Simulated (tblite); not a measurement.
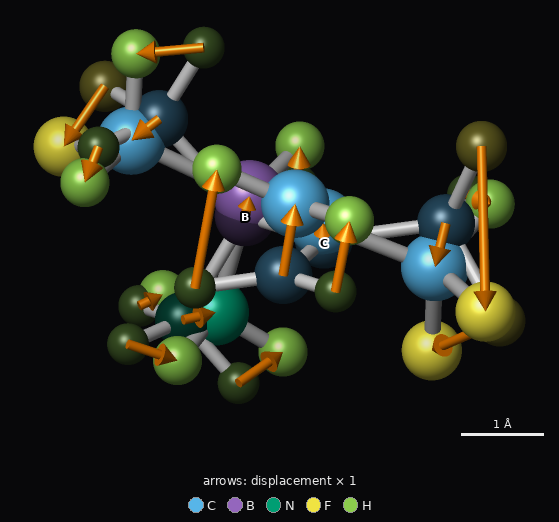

This is a relaxation of C₄H₉BF₃N. The starting structure is drawn faded, the final one solid; orange arrows show the displacements, at their true length. The two geometries are superimposed by the best rigid fit.

Style: ball-and-stick. Shown at a tilt.

These are results of GFN2-xTB geometry optimisation, gas phase in tblite 0.8.0, not measurements. 

What happened in the run?

Answer. The energy falls by 47.9 kJ/mol in 190 geometry steps. An F atom moves most after the best rigid fit: 2.02 Å. Largest moves by element: F 2.02 Å, H 1.51 Å, C 0.91 Å, N 0.45 Å, B 0.26 Å. Some distances before and after: B–N 1.542 → 1.633 Å, H–N 1.052 → 1.016 Å, B–C 1.582 → 1.614 Å, C–F 1.386 → 1.357 Å. Bond angles that change, for instance: N–B–C 110.1° → 103.1°, C–C–B 120.8° → 126.9°, B–C–C 120.6° → 115.0°. Among other motions, groups turn about C–C by about 75°, B–C by about 55°.

The GFN2-xTB geometry optimisation behind this (18 atoms in its input) needed 2.3 s of wall time on one thread of Arm Neoverse N1, with a peak memory of 0.18 GiB. The host was shared, so the time is rough.
